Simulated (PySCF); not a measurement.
**Ways to converge the SCF of SbI⁻**

The same problem is solved with other solver options, one edit a run.

The runs use PySCF 2.14.0; each script names its method and basis.

6 further runs of the same task are left out: 1 for a known fault of the program, 5 that didn't finish.

### Step 1. Where the work starts

SbI⁻: 2 atoms, charge -1, spin multiplicity 2.

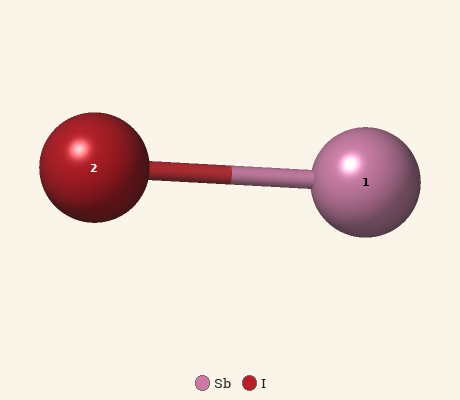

The starting geometry (antimony pink, iodine red); atoms are numbered from 1 in the order of the file.

### Step 2. The base run

Contents of input.py:

```python
from pyscf import gto, scf, mp

mol = gto.M(
    atom='Sb 0 0 0; I 0 0 2.914',
    basis='sbkjc',
    ecp={'Sb': 'sbkjc', 'I': 'sbkjc'},
    charge=-1,
    spin=1,
    verbose=4,
)
mf = scf.UHF(mol)
mf.kernel()
mp.MP2(mf).kernel()
mf.dip_moment()
print('orbital energies (hartree):', [e[max(0, n-3):n+3].round(4) for e, n in zip(mf.mo_energy, mol.nelec)])
```

Command:

```console
$ python input.py
```

The log of this run is left out.

Base result: E(SCF) = -16.561935 Eh, 10 cycles, E(MP2) − E(SCF) = -0.03432 Eh, ⟨S²⟩ = 0.754.

The bond length is a typed value, not an optimised one. The dipole of an ion depends on the origin.

### Step 3. DIIS space 20

Variant 1 changes DIIS space: default → 20.

Changes to input.py since step 2:

```diff
@@ -11,2 +11,3 @@
 mf = scf.UHF(mol)
+mf.diis_space = 20
 mf.kernel()
```

Command:

```console
$ python input.py
```

Output:

```text
PySCF version 2.14.0

[INPUT] verbose = 4
[INPUT] num. atoms = 2
[INPUT] num. electrons = 13
[INPUT] charge = -1
[INPUT] spin (= nelec alpha-beta = 2S) = 1
[INPUT] symmetry False subgroup None
[INPUT] Mole.unit = angstrom
[INPUT] Symbol           X                Y                Z      unit          X                Y                Z       unit  Magmom
[INPUT]  1 Sb     0.000000000000   0.000000000000   0.000000000000 AA    0.000000000000   0.000000000000   0.000000000000 Bohr   0.0
[INPUT]  2 I      0.000000000000   0.000000000000   2.914000000000 AA    0.000000000000   0.000000000000   5.506661926983 Bohr   0.0

nuclear repulsion = 6.35593767405628
number of shells = 8
number of NR pGTOs = 40
number of NR cGTOs = 16
basis = sbkjc
ecp = {'Sb': 'sbkjc', 'I': 'sbkjc'}

******** <class 'pyscf.scf.uhf.UHF'> ********
method = UHF
initial guess = minao
damping factor = 0
level_shift factor = 0
DIIS = <class 'pyscf.scf.diis.CDIIS'>
diis_start_cycle = 1
diis_space = 20
diis_damp = 0
SCF conv_tol = 1e-09
SCF conv_tol_grad = None
SCF max_cycles = 50
direct_scf = True
direct_scf_tol = 1e-13
number electrons alpha = 7  beta = 6
Set gradient conv threshold to 3.16228e-05
init E= -15.8452352837507
[... the frontier-level lines of each cycle are left out ...]

cycle= 1 E= -16.5546785658841  delta_E= -0.709  |g|= 0.0741  |ddm|= 1.78
cycle= 2 E= -16.561189864805  delta_E= -0.00651  |g|= 0.0148  |ddm|= 0.201
cycle= 3 E= -16.5617752956719  delta_E= -0.000585  |g|= 0.00631  |ddm|= 0.05
cycle= 4 E= -16.5619069447399  delta_E= -0.000132  |g|= 0.00213  |ddm|= 0.0308
cycle= 5 E= -16.5619246090274  delta_E= -1.77e-05  |g|= 0.0011  |ddm|= 0.00975
cycle= 6 E= -16.5619318523777  delta_E= -7.24e-06  |g|= 0.000545  |ddm|= 0.0071
cycle= 7 E= -16.5619342433703  delta_E= -2.39e-06  |g|= 0.000243  |ddm|= 0.00481
cycle= 8 E= -16.5619347435027  delta_E= -5e-07  |g|= 5.63e-05  |ddm|= 0.00278
cycle= 9 E= -16.5619347619024  delta_E= -1.84e-08  |g|= 1.1e-05  |ddm|= 0.000557
cycle= 10 E= -16.5619347623129  delta_E= -4.1e-10  |g|= 1.77e-06  |ddm|= 7.67e-05
Extra cycle  E= -16.5619347623197  delta_E= -6.84e-12  |g|= 7.57e-07  |ddm|= 6.39e-06
converged SCF energy = -16.5619347623197  <S^2> = 0.7544221  2S+1 = 2.0044172

******** <class 'pyscf.mp.ump2.UMP2'> ********
nocc = (np.int64(7), np.int64(6)), nmo = (16, 16)
E(UMP2) = -16.5962591183426  E_corr = -0.0343243560228876
E(SCS-UMP2) = -16.5976438660992  E_corr = -0.0357091037794656
E_corr(same-spin) = -0.00632321936307629
E_corr(oppo-spin) = -0.0280011366598113

WARN: System has nonzero charge -1; the dipole moment is origin-dependent.
Location of origin: [0. 0. 0.]

Dipole moment(X, Y, Z, Debye): -0.00000, -0.00000, -7.45287
orbital energies (hartree): [array([-0.1936, -0.1193, -0.0832,  0.1823,  0.406 ,  0.4146]), array([-0.1925, -0.1871, -0.0613,  0.1828,  0.1994,  0.425 ])]
```

Wall time 0.65 s (1 thread, shared host).

Result: E(SCF) = -16.561935 Eh (no change), 10 cycles, E(MP2) − E(SCF) = -0.03432 Eh, ⟨S²⟩ = 0.754.

### Step 4. Initial guess hcore

Variant 2 changes initial guess: minao → hcore.

Changes to input.py since step 2:

```diff
@@ -11,2 +11,3 @@
 mf = scf.UHF(mol)
+mf.init_guess = 'hcore'
 mf.kernel()
```

Command:

```console
$ python input.py
```

Output:

```text
[... 22 set-up lines left out, the same as in an earlier log ...]
initial guess = hcore
[... 4 set-up lines left out, the same as in an earlier log ...]
diis_space = 8
[... 8 set-up lines left out, the same as in an earlier log ...]
Initial guess from hcore.
[... the frontier-level lines of each cycle are left out ...]
[... 1 set-up line left out, the same as in an earlier log ...]
[... 1 set-up line left out, the same as in an earlier log ...]
[... 1 set-up line left out, the same as in an earlier log ...]
init E= -15.3620710771801
cycle= 1 E= -16.3002560524208  delta_E= -0.938  |g|= 0.386  |ddm|= 3.65
cycle= 2 E= -16.5327555017376  delta_E= -0.232  |g|= 0.153  |ddm|= 1.33
cycle= 3 E= -16.5603192477402  delta_E= -0.0276  |g|= 0.029  |ddm|= 0.347
cycle= 4 E= -16.561892623407  delta_E= -0.00157  |g|= 0.00414  |ddm|= 0.13
cycle= 5 E= -16.5619307808662  delta_E= -3.82e-05  |g|= 0.00102  |ddm|= 0.0157
cycle= 6 E= -16.5619338689907  delta_E= -3.09e-06  |g|= 0.000338  |ddm|= 0.00428
cycle= 7 E= -16.5619344332761  delta_E= -5.64e-07  |g|= 0.000181  |ddm|= 0.00172
cycle= 8 E= -16.5619346706472  delta_E= -2.37e-07  |g|= 9.65e-05  |ddm|= 0.00126
cycle= 9 E= -16.561934759779  delta_E= -8.91e-08  |g|= 2.02e-05  |ddm|= 0.00119
cycle= 10 E= -16.5619347622443  delta_E= -2.47e-09  |g|= 4.81e-06  |ddm|= 0.000193
cycle= 11 E= -16.5619347623182  delta_E= -7.39e-11  |g|= 1.06e-06  |ddm|= 2.71e-05
Extra cycle  E= -16.5619347623207  delta_E= -2.51e-12  |g|= 5.15e-07  |ddm|= 2.88e-06
converged SCF energy = -16.5619347623207  <S^2> = 0.75442207  2S+1 = 2.0044172

******** <class 'pyscf.mp.ump2.UMP2'> ********
nocc = (np.int64(7), np.int64(6)), nmo = (16, 16)
E(UMP2) = -16.5962591113787  E_corr = -0.0343243490579612
E(SCS-UMP2) = -16.5976438584144  E_corr = -0.0357090960936864
E_corr(same-spin) = -0.00632321858753885
E_corr(oppo-spin) = -0.0280011304704223

WARN: System has nonzero charge -1; the dipole moment is origin-dependent.
Location of origin: [0. 0. 0.]

Dipole moment(X, Y, Z, Debye): -0.00000, -0.00000, -7.45287
orbital energies (hartree): [array([-0.1936, -0.1193, -0.0832,  0.1823,  0.406 ,  0.4146]), array([-0.1925, -0.1871, -0.0613,  0.1828,  0.1994,  0.425 ])]
```

Run time: 0.63 s. Hardware: 1 thread, shared host.

Outcome: E(SCF) = -16.561935 Eh (no change), 11 cycles, E(MP2) − E(SCF) = -0.03432 Eh, ⟨S²⟩ = 0.754.

### Step 5. Damping 0.5

Variant 3 changes damping: none → 0.5.

Changes to input.py since step 2:

```diff
@@ -11,2 +11,4 @@
 mf = scf.UHF(mol)
+mf.damp = 0.5
+mf.diis_start_cycle = 8
 mf.kernel()
```

Command:

```console
$ python input.py
```

Output:

```text
[... 23 set-up lines left out, the same as in an earlier log ...]
damping factor = 0.5
[... 2 set-up lines left out, the same as in an earlier log ...]
diis_start_cycle = 8
[... 9 set-up lines left out, the same as in an earlier log ...]
init E= -15.8452352837507
[... the frontier-level lines of each cycle are left out ...]

cycle= 1 E= -16.5546785658841  delta_E= -0.709  |g|= 0.0741  |ddm|= 1.78
cycle= 2 E= -16.5594291453092  delta_E= -0.00475  |g|= 0.04  |ddm|= 0.108
cycle= 3 E= -16.5608978400337  delta_E= -0.00147  |g|= 0.023  |ddm|= 0.0569
cycle= 4 E= -16.5614450041368  delta_E= -0.000547  |g|= 0.0141  |ddm|= 0.0333
cycle= 5 E= -16.5616804932193  delta_E= -0.000235  |g|= 0.00925  |ddm|= 0.0211
cycle= 6 E= -16.5617932177265  delta_E= -0.000113  |g|= 0.00638  |ddm|= 0.0142
cycle= 7 E= -16.5618514763942  delta_E= -5.83e-05  |g|= 0.00459  |ddm|= 0.01
cycle= 8 E= -16.5619060767629  delta_E= -5.46e-05  |g|= 0.00232  |ddm|= 0.0146
cycle= 9 E= -16.5619220687018  delta_E= -1.6e-05  |g|= 0.00139  |ddm|= 0.00747
cycle= 10 E= -16.5619321574977  delta_E= -1.01e-05  |g|= 0.000525  |ddm|= 0.00936
cycle= 11 E= -16.561934364461  delta_E= -2.21e-06  |g|= 0.000207  |ddm|= 0.0047
cycle= 12 E= -16.561934696275  delta_E= -3.32e-07  |g|= 9.39e-05  |ddm|= 0.0018
cycle= 13 E= -16.5619347591447  delta_E= -6.29e-08  |g|= 2.54e-05  |ddm|= 0.000965
cycle= 14 E= -16.561934762258  delta_E= -3.11e-09  |g|= 4.22e-06  |ddm|= 0.000225
cycle= 15 E= -16.5619347623204  delta_E= -6.23e-11  |g|= 5.95e-07  |ddm|= 3.04e-05
Extra cycle  E= -16.5619347623213  delta_E= -8.74e-13  |g|= 2.62e-07  |ddm|= 2.16e-06
converged SCF energy = -16.5619347623213  <S^2> = 0.75442215  2S+1 = 2.0044173

******** <class 'pyscf.mp.ump2.UMP2'> ********
nocc = (np.int64(7), np.int64(6)), nmo = (16, 16)
E(UMP2) = -16.5962591039045  E_corr = -0.0343243415832243
E(SCS-UMP2) = -16.5976438508968  E_corr = -0.0357090885755762
E_corr(same-spin) = -0.00632321691264567
E_corr(oppo-spin) = -0.0280011246705786

WARN: System has nonzero charge -1; the dipole moment is origin-dependent.
Location of origin: [0. 0. 0.]

Dipole moment(X, Y, Z, Debye): -0.00000, -0.00000, -7.45288
orbital energies (hartree): [array([-0.1936, -0.1193, -0.0832,  0.1823,  0.406 ,  0.4146]), array([-0.1925, -0.1871, -0.0613,  0.1828,  0.1994,  0.425 ])]
```

Wall time 0.65 s (1 thread, shared host).

This run: E(SCF) = -16.561935 Eh (no change), 15 cycles, E(MP2) − E(SCF) = -0.03432 Eh, ⟨S²⟩ = 0.754.

The script also starts DIIS later, which adds to the count of cycles.

### Step 6. DIIS space 4

Variant 4 changes DIIS space: default → 4.

Changes to input.py since step 2:

```diff
@@ -11,2 +11,3 @@
 mf = scf.UHF(mol)
+mf.diis_space = 4
 mf.kernel()
```

Command:

```console
$ python input.py
```

Output:

```text
[... 27 set-up lines left out, the same as in an earlier log ...]
diis_space = 4
[... 8 set-up lines left out, the same as in an earlier log ...]
init E= -15.8452352837507
[... the frontier-level lines of each cycle are left out ...]

cycle= 1 E= -16.5546785658841  delta_E= -0.709  |g|= 0.0741  |ddm|= 1.78
cycle= 2 E= -16.561189864805  delta_E= -0.00651  |g|= 0.0148  |ddm|= 0.201
cycle= 3 E= -16.5617752956719  delta_E= -0.000585  |g|= 0.00631  |ddm|= 0.05
cycle= 4 E= -16.5619069447399  delta_E= -0.000132  |g|= 0.00213  |ddm|= 0.0308
cycle= 5 E= -16.5619246090274  delta_E= -1.77e-05  |g|= 0.0011  |ddm|= 0.00975
cycle= 6 E= -16.5619317173367  delta_E= -7.11e-06  |g|= 0.000558  |ddm|= 0.00692
cycle= 7 E= -16.5619340026561  delta_E= -2.29e-06  |g|= 0.000286  |ddm|= 0.00425
cycle= 8 E= -16.5619346258051  delta_E= -6.23e-07  |g|= 0.000132  |ddm|= 0.00242
cycle= 9 E= -16.5619347567442  delta_E= -1.31e-07  |g|= 3.44e-05  |ddm|= 0.0014
cycle= 10 E= -16.561934761837  delta_E= -5.09e-09  |g|= 1.07e-05  |ddm|= 0.000251
cycle= 11 E= -16.5619347621952  delta_E= -3.58e-10  |g|= 4.99e-06  |ddm|= 5.11e-05
Extra cycle  E= -16.5619347622641  delta_E= -6.89e-11  |g|= 2.97e-06  |ddm|= 1.65e-05
converged SCF energy = -16.5619347622641  <S^2> = 0.75441863  2S+1 = 2.0044138

******** <class 'pyscf.mp.ump2.UMP2'> ********
nocc = (np.int64(7), np.int64(6)), nmo = (16, 16)
E(UMP2) = -16.5962592111331  E_corr = -0.0343244488689892
E(SCS-UMP2) = -16.5976439639385  E_corr = -0.0357092016743849
E_corr(same-spin) = -0.00632323496354086
E_corr(oppo-spin) = -0.0280012139054483

WARN: System has nonzero charge -1; the dipole moment is origin-dependent.
Location of origin: [0. 0. 0.]

Dipole moment(X, Y, Z, Debye): -0.00000, -0.00000, -7.45289
orbital energies (hartree): [array([-0.1936, -0.1193, -0.0832,  0.1823,  0.406 ,  0.4146]), array([-0.1925, -0.1871, -0.0613,  0.1828,  0.1994,  0.425 ])]
```

It took 0.66 s on 1 thread, shared host.

Result: E(SCF) = -16.561935 Eh (no change), 11 cycles, E(MP2) − E(SCF) = -0.03432 Eh, ⟨S²⟩ = 0.754.

### Step 7. Damping 0.2

Variant 5 changes damping: none → 0.2.

Changes to input.py since step 2:

```diff
@@ -11,2 +11,4 @@
 mf = scf.UHF(mol)
+mf.damp = 0.2
+mf.diis_start_cycle = 8
 mf.kernel()
```

Command:

```console
$ python input.py
```

Output:

```text
[... 23 set-up lines left out, the same as in an earlier log ...]
damping factor = 0.2
[... 12 set-up lines left out, the same as in an earlier log ...]
init E= -15.8452352837507
[... the frontier-level lines of each cycle are left out ...]

cycle= 1 E= -16.5546785658841  delta_E= -0.709  |g|= 0.0741  |ddm|= 1.78
cycle= 2 E= -16.5607743477835  delta_E= -0.0061  |g|= 0.0222  |ddm|= 0.165
cycle= 3 E= -16.5615912508667  delta_E= -0.000817  |g|= 0.0101  |ddm|= 0.0523
cycle= 4 E= -16.5618071522515  delta_E= -0.000216  |g|= 0.00559  |ddm|= 0.0257
cycle= 5 E= -16.5618795013105  delta_E= -7.23e-05  |g|= 0.00339  |ddm|= 0.0145
cycle= 6 E= -16.5619074896265  delta_E= -2.8e-05  |g|= 0.0022  |ddm|= 0.00878
cycle= 7 E= -16.5619198061857  delta_E= -1.23e-05  |g|= 0.00151  |ddm|= 0.00563
cycle= 8 E= -16.5619271268175  delta_E= -7.32e-06  |g|= 0.000994  |ddm|= 0.00479
cycle= 9 E= -16.5619305136304  delta_E= -3.39e-06  |g|= 0.000701  |ddm|= 0.00311
cycle= 10 E= -16.561934175152  delta_E= -3.66e-06  |g|= 0.000251  |ddm|= 0.00623
cycle= 11 E= -16.5619347367945  delta_E= -5.62e-07  |g|= 6.36e-05  |ddm|= 0.00294
cycle= 12 E= -16.5619347620678  delta_E= -2.53e-08  |g|= 9.95e-06  |ddm|= 0.000679
cycle= 13 E= -16.5619347622904  delta_E= -2.23e-10  |g|= 3.05e-06  |ddm|= 4.46e-05
Extra cycle  E= -16.561934762314  delta_E= -2.36e-11  |g|= 1.43e-06  |ddm|= 1.14e-05
converged SCF energy = -16.561934762314  <S^2> = 0.75442244  2S+1 = 2.0044176

******** <class 'pyscf.mp.ump2.UMP2'> ********
nocc = (np.int64(7), np.int64(6)), nmo = (16, 16)
E(UMP2) = -16.5962591103735  E_corr = -0.0343243480594799
E(SCS-UMP2) = -16.5976438600917  E_corr = -0.035709097777658
E_corr(same-spin) = -0.0063232152619821
E_corr(oppo-spin) = -0.0280011327974978

WARN: System has nonzero charge -1; the dipole moment is origin-dependent.
Location of origin: [0. 0. 0.]

Dipole moment(X, Y, Z, Debye): -0.00000, -0.00000, -7.45286
orbital energies (hartree): [array([-0.1936, -0.1193, -0.0832,  0.1823,  0.406 ,  0.4146]), array([-0.1925, -0.1871, -0.0613,  0.1828,  0.1994,  0.425 ])]
```

Wall time 0.65 s (1 thread, shared host).

Result: E(SCF) = -16.561935 Eh (no change), 13 cycles, E(MP2) − E(SCF) = -0.03432 Eh, ⟨S²⟩ = 0.754.

The script also starts DIIS later, which adds to the count of cycles.

### Step 8. Level shift 0.3 hartree

Variant 6 changes level shift: none → 0.3 hartree.

Changes to input.py since step 2:

```diff
@@ -11,2 +11,3 @@
 mf = scf.UHF(mol)
+mf.level_shift = 0.3
 mf.kernel()
```

Command:

```console
$ python input.py
```

Output:

```text
[... 24 set-up lines left out, the same as in an earlier log ...]
level_shift factor = 0.3
[... 11 set-up lines left out, the same as in an earlier log ...]
init E= -15.8452352837507
[... the frontier-level lines of each cycle are left out ...]

cycle= 1 E= -16.5173814114562  delta_E= -0.672  |g|= 0.188  |ddm|= 1.52
cycle= 2 E= -16.5572861435033  delta_E= -0.0399  |g|= 0.0538  |ddm|= 0.43
cycle= 3 E= -16.561255471012  delta_E= -0.00397  |g|= 0.0186  |ddm|= 0.129
cycle= 4 E= -16.5617955006316  delta_E= -0.00054  |g|= 0.00685  |ddm|= 0.0464
cycle= 5 E= -16.5618888848021  delta_E= -9.34e-05  |g|= 0.00302  |ddm|= 0.0189
cycle= 6 E= -16.5619161140499  delta_E= -2.72e-05  |g|= 0.00155  |ddm|= 0.0106
cycle= 7 E= -16.5619271052047  delta_E= -1.1e-05  |g|= 0.000888  |ddm|= 0.00725
cycle= 8 E= -16.5619321118314  delta_E= -5.01e-06  |g|= 0.000527  |ddm|= 0.00539
cycle= 9 E= -16.5619340242182  delta_E= -1.91e-06  |g|= 0.000305  |ddm|= 0.00371
cycle= 10 E= -16.5619345594333  delta_E= -5.35e-07  |g|= 0.000176  |ddm|= 0.00204
cycle= 11 E= -16.5619347140431  delta_E= -1.55e-07  |g|= 8.91e-05  |ddm|= 0.00115
cycle= 12 E= -16.5619347524598  delta_E= -3.84e-08  |g|= 4.22e-05  |ddm|= 0.000589
cycle= 13 E= -16.5619347604238  delta_E= -7.96e-09  |g|= 1.98e-05  |ddm|= 0.000271
cycle= 14 E= -16.561934761973  delta_E= -1.55e-09  |g|= 8.95e-06  |ddm|= 0.000119
cycle= 15 E= -16.5619347622587  delta_E= -2.86e-10  |g|= 3.94e-06  |ddm|= 5.15e-05
Extra cycle  E= -16.5619347623012  delta_E= -4.24e-11  |g|= 1.58e-06  |ddm|= 1.89e-05
converged SCF energy = -16.5619347623012  <S^2> = 0.75441999  2S+1 = 2.0044151

******** <class 'pyscf.mp.ump2.UMP2'> ********
nocc = (np.int64(7), np.int64(6)), nmo = (16, 16)
E(UMP2) = -16.5962591504717  E_corr = -0.0343243881705788
E(SCS-UMP2) = -16.5976438972951  E_corr = -0.0357091349939772
E_corr(same-spin) = -0.00632322785852003
E_corr(oppo-spin) = -0.0280011603120587

WARN: System has nonzero charge -1; the dipole moment is origin-dependent.
Location of origin: [0. 0. 0.]

Dipole moment(X, Y, Z, Debye): -0.00000, -0.00000, -7.45290
orbital energies (hartree): [array([-0.1936, -0.1193, -0.0832,  0.1823,  0.406 ,  0.4146]), array([-0.1925, -0.1871, -0.0613,  0.1828,  0.1994,  0.425 ])]
```

Wall time 0.69 s (1 thread, shared host).

This run: E(SCF) = -16.561935 Eh (no change), 15 cycles, E(MP2) − E(SCF) = -0.03432 Eh, ⟨S²⟩ = 0.754.

### Step 9. Comparison

```csv
run,E(SCF) (hartree),from base (eV),cycles,"gap, α spin (eV)",after the SCF
base,-16.561935,0,10,7.22,MP2 correlation -0.934 eV
DIIS space 20,-16.561935,0.0000,10,7.22,MP2 correlation -0.934 eV
initial guess hcore,-16.561935,0.0000,11,7.22,MP2 correlation -0.934 eV
damping 0.5,-16.561935,0.0000,15,7.22,MP2 correlation -0.934 eV
DIIS space 4,-16.561935,0.0000,11,7.22,MP2 correlation -0.934 eV
damping 0.2,-16.561935,0.0000,13,7.22,MP2 correlation -0.934 eV
level shift 0.3 hartree,-16.561935,0.0000,15,7.22,MP2 correlation -0.934 eV
```

Wall time on 1 thread, shared host, start-up included: base 0.7 s; DIIS space 20 0.65 s; initial guess hcore 0.63 s; damping 0.5 0.65 s; DIIS space 4 0.66 s; damping 0.2 0.65 s; level shift 0.3 hartree 0.69 s.

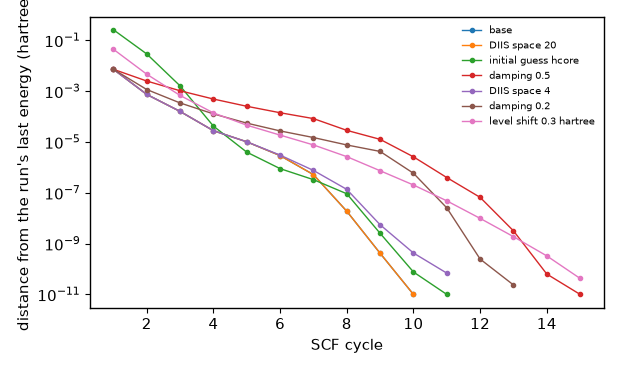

Convergence of the SCF energy, run by run.

**Reading.** The SCF energy stays the same, to the digits that matter, with DIIS space 20 or initial guess hcore or damping 0.5 or DIIS space 4 or damping 0.2 or level shift 0.3 hartree. The base needs 10 cycles and the run with damping 0.5 needs 15.
